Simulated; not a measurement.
Geometry relaxation of CH6BFO (part 1 of 2)

CH6BFO, computed with RKS PBE0/6-31G*.

The input holds or restrains some coordinates. It belongs to a series of runs on one base structure; here: pulled along the bonds that form and break, towards end B.

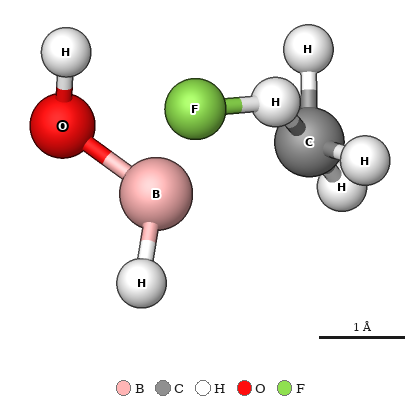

**Figure 1.** The input geometry (ball-and-stick view, seen at a tilt).

Input:
```yaml
crystal:
  periodic: [false, false, false]
  atoms:
    - { symbol: B, position_ang: [0.0, 0.0, 0.0] }
    - { symbol: C, position_ang: [0.0, 0.0, 1.95] }
    - { symbol: H, position_ang: [-0.9996, -0.3092, 2.3205] }
    - { symbol: H, position_ang: [0.7676, -0.7111, 2.3205] }
    - { symbol: H, position_ang: [0.232, 1.0203, 2.3205] }
    - { symbol: H, position_ang: [1.0305, 0.0, -0.595] }
    - { symbol: O, position_ang: [-1.2211, 0.0, -0.705] }
    - { symbol: H, position_ang: [-1.7308, -0.8467, -0.4965] }
    - { symbol: F, position_ang: [-0.2075, -1.5233, 0.5108] }
    - { symbol: H, position_ang: [-0.149, -1.0941, 1.5278] }
basis:
  gaussian: { orbitals: "6-31G*" }
hamiltonian:
  xc: pbe0
relax:
  f_tol: 0.15
  max_steps: 25
  restrain:
    - { distance: [0, 8], at: 1.32, k: 30.0 }
    - { distance: [9, 1], at: 1.11, k: 30.0 }
    - { distance: [0, 1], at: 2.8, k: 30.0 }
    - { distance: [9, 8], at: 2.12, k: 30.0 }
```

Launch command:
```bash
dft run input.yaml --threads 1 --pin off --max-ram 2048MiB --backend cpu --events-out ev --progress --plain --runs-dir out
```

What the program printed:
```
The last accepted step is kept in [file] (removed where the run ends without a failure and the disk answers)
Engine: dft, aarch64-unknown-linux-gnu
Functional definition: PBE0
  parameter a = 0.25
  parameter kappa = 0.804
  parameter beta = 0.06672455060314922
  exchange = (1 - a)*pbe_x(kappa = kappa, mu = beta*pi^2/3) + a*exact_x
  correlation = pbe_c(beta = beta)
808 factors; integrals over basis functions are off by at most 4.0e-4 eV
mean field evaluation 1: about -6559.4671 eV, gradient 5.5e1 eV
mean field evaluation 2: about -6555.9736 eV, gradient 7.0e1 eV
mean field evaluation 4: about -6565.1341 eV, gradient 2.2e0 eV
mean field evaluation 8: about -6565.1626 eV, gradient 5.1e-2 eV
mean field -6565.16260610 eV, -241.2652757473 hartree, gradient 1.0e-5 eV, S^2 0.000000; 0 other end points of the search recorded, 0 dependent functions left out
the calculation of the forces begins
reference -6565.16262191 eV, -241.2652763282 hartree; 17, 17 occupied and 55, 55 virtual orbitals, 808 factors
relax step   1: F+E_penalty+E_count = -6565.16260610 eV  Δ(F+E_penalty+E_count) = +0.000e0 eV  max|allowed force component| = 4.980e0 eV/Å  E_restraint = 27.70665026 eV  max|allowed force component, restraints' pulls added| = 3.213e1 eV/Å  Δτ_max = 0.0000 Å  (25 SCF iters, accepted)
  distance B 0 - F 8 = 1.6200 Å
  distance H 9 - C 1 = 1.1822 Å
  distance B 0 - C 1 = 1.9500 Å
  distance H 9 - F 8 = 1.1054 Å
these checks for a lower state are left out or cut short: starts, cluster_reference, orbital_swaps, neighbouring_geometries, increment
808 factors; integrals over basis functions are off by at most 7.1e-4 eV
mean field evaluation 16: about -6563.9578 eV, gradient 1.7e1 eV
mean field -6565.34122102 eV, -241.2718397245 hartree, gradient 8.4e-5 eV, S^2 0.000000; 0 other end points of the search recorded, 0 dependent functions left out
[... from here on the field's lines of each further geometry are left out, up to the last ...]
relax step   2: F+E_penalty+E_count = -6565.34122102 eV  Δ(F+E_penalty+E_count) = -1.786e-1 eV  max|allowed force component| = 3.339e0 eV/Å  E_restraint = 12.19017503 eV  max|allowed force component, restraints' pulls added| = 2.188e1 eV/Å  Δτ_max = 0.1933 Å  (30 SCF iters, accepted)
relax step   3: F+E_penalty+E_count = -6565.83974654 eV  Δ(F+E_penalty+E_count) = -4.985e-1 eV  max|allowed force component| = 4.070e0 eV/Å  E_restraint = 3.19459382 eV  max|allowed force component, restraints' pulls added| = 1.132e1 eV/Å  Δτ_max = 0.1947 Å  (33 SCF iters, accepted)
relax step   4: F+E_penalty+E_count = -6567.16483250 eV  Δ(F+E_penalty+E_count) = -1.325e0 eV  max|allowed force component| = 4.500e0 eV/Å  E_restraint = 0.35804823 eV  max|allowed force component, restraints' pulls added| = 3.771e0 eV/Å  Δτ_max = 0.1945 Å  (27 SCF iters, accepted)
relax step   5: F+E_penalty+E_count = -6568.99000684 eV  Δ(F+E_penalty+E_count) = -1.825e0 eV  max|allowed force component| = 2.935e0 eV/Å  E_restraint = 0.06375254 eV  max|allowed force component, restraints' pulls added| = 2.682e0 eV/Å  Δτ_max = 0.1943 Å  (27 SCF iters, accepted)
relax step   6: F+E_penalty+E_count = -6570.02185587 eV  Δ(F+E_penalty+E_count) = -1.032e0 eV  max|allowed force component| = 2.232e0 eV/Å  E_restraint = 0.04462098 eV  max|allowed force component, restraints' pulls added| = 2.520e0 eV/Å  Δτ_max = 0.1973 Å  (26 SCF iters, accepted)
relax step   7: F+E_penalty+E_count = -6570.21306325 eV  Δ(F+E_penalty+E_count) = -1.912e-1 eV  max|allowed force component| = 1.054e0 eV/Å  E_restraint = 0.01406782 eV  max|allowed force component, restraints' pulls added| = 1.062e0 eV/Å  Δτ_max = 0.2000 Å  (27 SCF iters, accepted)
relax step   8: F+E_penalty+E_count = -6570.32932509 eV  Δ(F+E_penalty+E_count) = -1.163e-1 eV  max|allowed force component| = 8.338e-1 eV/Å  E_restraint = 0.00550199 eV  max|allowed force component, restraints' pulls added| = 8.338e-1 eV/Å  Δτ_max = 0.2000 Å  (27 SCF iters, accepted)
relax step   9: F+E_penalty+E_count = -6570.33308852 eV  Δ(F+E_penalty+E_count) = -3.763e-3 eV  max|allowed force component| = 1.620e0 eV/Å  E_restraint = 0.00643845 eV  max|allowed force component, restraints' pulls added| = 1.620e0 eV/Å  Δτ_max = 0.1091 Å  (27 SCF iters, accepted)
relax step  10: F+E_penalty+E_count = -6570.38150056 eV  Δ(F+E_penalty+E_count) = -4.841e-2 eV  max|allowed force component| = 4.752e-1 eV/Å  E_restraint = 0.00956101 eV  max|allowed force component, restraints' pulls added| = 2.052e-1 eV/Å  Δτ_max = 0.1338 Å  (27 SCF iters, accepted)
relax step  11: F+E_penalty+E_count = -6570.38569314 eV  Δ(F+E_penalty+E_count) = -4.193e-3 eV  max|allowed force component| = 4.225e-1 eV/Å  E_restraint = 0.00592204 eV  max|allowed force component, restraints' pulls added| = 2.391e-1 eV/Å  Δτ_max = 0.1455 Å  (26 SCF iters, accepted)
relax step  12: F+E_penalty+E_count = -6570.39149914 eV  Δ(F+E_penalty+E_count) = -5.806e-3 eV  max|allowed force component| = 4.512e-1 eV/Å  E_restraint = 0.00670915 eV  max|allowed force component, restraints' pulls added| = 4.283e-2 eV/Å  Δτ_max = 0.1077 Å  (26 SCF iters, accepted)
relax step  13: F+E_penalty+E_count = -6570.37701960 eV  Δ(F+E_penalty+E_count) = +1.448e-2 eV  max|allowed force component| = 6.987e-1 eV/Å  E_restraint = 0.00743388 eV  max|allowed force component, restraints' pulls added| = 6.987e-1 eV/Å  Δτ_max = 0.1954 Å  (25 SCF iters, rejected (line search))
relax step  14: F+E_penalty+E_count = -6570.39297300 eV  Δ(F+E_penalty+E_count) = -1.474e-3 eV  max|allowed force component| = 6.098e-1 eV/Å  E_restraint = 0.00712080 eV  max|allowed force component, restraints' pulls added| = 1.580e-1 eV/Å  Δτ_max = 0.0933 Å  (28 SCF iters, accepted)
relax step  15: F+E_penalty+E_count = -6570.39432597 eV  Δ(F+E_penalty+E_count) = -1.353e-3 eV  max|allowed force component| = 3.785e-1 eV/Å  E_restraint = 0.00754758 eV  max|allowed force component, restraints' pulls added| = 3.019e-1 eV/Å  Δτ_max = 0.0978 Å  (27 SCF iters, accepted)
the calculation of the forces begins
reference -6570.39792855 eV, -241.4576702987 hartree; 17, 17 occupied and 55, 55 virtual orbitals, 808 factors
relax step  16: F+E_penalty+E_count = -6570.39791237 eV  Δ(F+E_penalty+E_count) = -3.586e-3 eV  max|allowed force component| = 4.289e-1 eV/Å  E_restraint = 0.00627574 eV  max|allowed force component, restraints' pulls added| = 9.001e-2 eV/Å  Δτ_max = 0.0667 Å  (27 SCF iters, accepted)
  distance B 0 - F 8 = 1.3308 Å
  distance H 9 - C 1 = 1.1000 Å
  distance B 0 - C 1 = 2.8120 Å
  distance H 9 - F 8 = 2.1277 Å
808 factors; integrals over basis functions are off by at most 7.6e-4 eV
mean field evaluation 128: about -6570.3840 eV, gradient 1.7e-1 eV
```

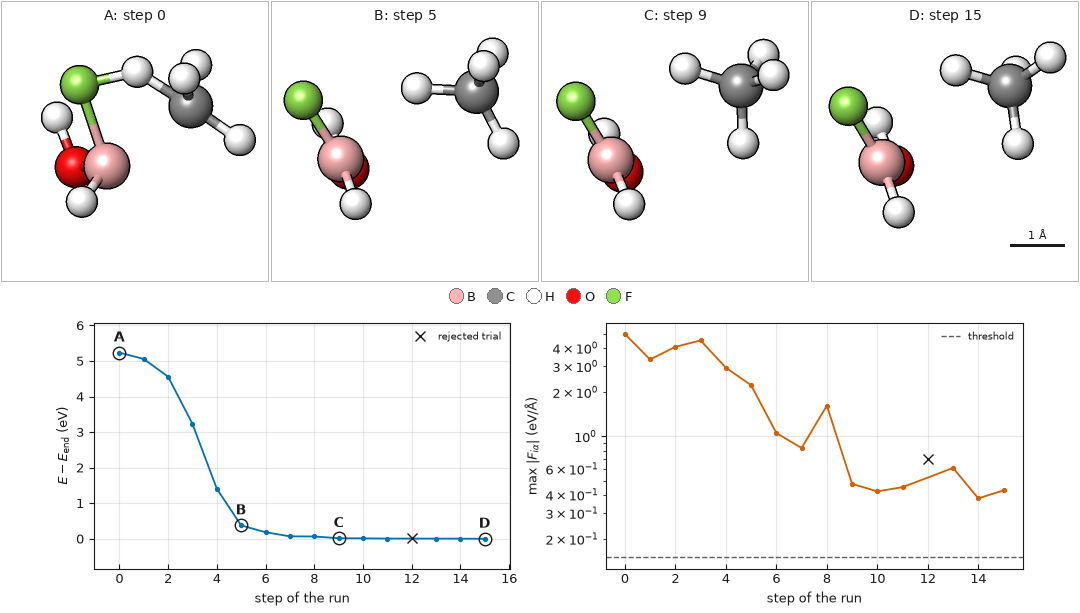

**Figure 2.** Frames of the restrained relaxation (ball-and-stick view, seen at a tilt) above the curves, on which the letters mark them (the first geometry is step 0 here and step 1 in the log).

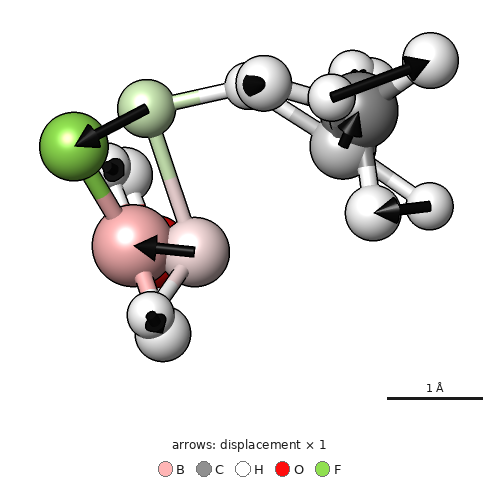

**Figure 3.** Start (faint) and end (solid) with the displacements as black arrows, at true length (ball-and-stick view, seen at a tilt). The two geometries are laid on each other by the best rigid fit. H4 moves most after the best rigid fit: 1.14 Å. By element the largest moves are H 1.14 Å, F 0.90 Å, B 0.65 Å, C 0.42 Å, O 0.16 Å. Among the contacts that change: F9–H10 1.105 → 2.128 Å, B1–F9 1.620 → 1.331 Å, C2–H10 1.182 → 1.100 Å, B1–O7 1.410 → 1.347 Å. Among the angles that change: H5–C2–H10 175.0° → 110.5°, H4–C2–H10 67.3° → 109.1°, H3–C2–H10 75.4° → 109.8°. The energy falls by 5.235 eV in 15 geometry steps. The largest force component goes from 5 to 0.43 eV/Å. The line search rejected the trial step at point 12 (counted from 0) and went back. (Atoms are counted from 1 in the order of the input.)

```
mean field -6570.39791237 eV, -241.4576697039 hartree, gradient 1.1e-5 eV, S^2 0.000000; 1 other end points of the search recorded, 0 dependent functions left out
the calculation of the forces begins
reference -6570.39792855 eV, -241.4576702987 hartree; 17, 17 occupied and 55, 55 virtual orbitals, 808 factors
Total energy: -6570.39792855 eV, -241.4576702987 hartree
Atom 0 at    -0.084144    -0.437971    -0.488544 Å, force     0.039785     0.345459    -0.428901 eV/Å
Atom 1 at     0.037223    -0.221365     2.312443 Å, force     0.062574    -0.223843     0.204294 eV/Å
Atom 2 at    -1.038539    -0.048283     2.393328 Å, force    -0.000617     0.010259     0.003332 eV/Å
Atom 3 at     0.462217    -0.337416     3.313406 Å, force    -0.009307    -0.001735    -0.006542 eV/Å
Atom 4 at     0.503434     0.639576     1.827747 Å, force     0.005749    -0.004541     0.004362 eV/Å
Atom 5 at     0.876620     0.245988    -0.668002 Å, force    -0.012455    -0.020887    -0.001102 eV/Å
Atom 6 at    -1.310210     0.115824    -0.562276 Å, force    -0.020695     0.019785     0.015510 eV/Å
Atom 7 at    -2.007514    -0.535573    -0.408829 Å, force    -0.037252    -0.036655    -0.004717 eV/Å
Atom 8 at     0.058551    -1.747397    -0.298664 Å, force    -0.006638    -0.405144    -0.171250 eV/Å
Atom 9 at     0.224461    -1.137483     1.732992 Å, force    -0.021144     0.317302     0.385013 eV/Å
Dipole moment:    -0.223904    -0.112405     0.066174 e Å
```

Trajectory as extended XYZ (Å, eV, eV/Å), 16 frames, from step=1 to step=16:
```
10
Properties=species:S:1:pos:R:3:forces:R:3 step=1 energy=-6565.16261
B     0.0000    0.0000    0.0000   -2.0311  -2.5012   1.6180
C     0.0000    0.0000    1.9500    0.3938   4.9796   0.6715
H    -0.9996   -0.3092    2.3205    0.1139   0.7210   0.3712
H     0.7676   -0.7111    2.3205    0.3672   0.7952   0.6407
H     0.2320    1.0203    2.3205   -0.0997  -0.8469   0.2072
H     1.0305    0.0000   -0.5950    0.2987   0.9144   0.2237
O    -1.2211    0.0000   -0.7050   -0.4220   0.1885   0.1774
H    -1.7308   -0.8467   -0.4965    1.1180   1.9611  -0.2123
F    -0.2075   -1.5233    0.5108    0.4329  -4.2246  -1.2874
H    -0.1490   -1.0941    1.5278   -0.1717  -1.9872  -2.4100
10
Properties=species:S:1:pos:R:3:forces:R:3 step=2 energy=-6565.34122
B    -0.0175   -0.1194   -0.1510   -2.1202  -3.3389   1.2102
C     0.0022    0.0251    2.1242   -0.6148  -1.3327  -1.1243
H    -1.0172   -0.2960    2.3531   -0.3083   0.6416   1.6655
H     0.7895   -0.7019    2.3579    0.6681   0.4639   2.0102
H     0.2362    1.0396    2.3639    0.2272   0.4226  -0.2970
H     1.0494    0.0152   -0.6197    0.4149   1.0015   0.0631
O    -1.2552    0.0111   -0.7386    0.0299   0.9025  -0.0604
H    -1.7333   -0.8229   -0.5067    0.4879   1.0691  -0.1814
F    -0.1923   -1.5728    0.3268    0.8634  -1.2649  -0.3846
H    -0.1398   -1.0420    1.6436    0.3520   1.4352  -2.9014
```

Time and hardware: the PBE0/6-31G* relaxation behind this (10 atoms in its input) took 51 s of wall time on one thread of Arm Neoverse V1, with a peak memory of 0.16 GiB. The host was shared with other jobs. The program was a development build.
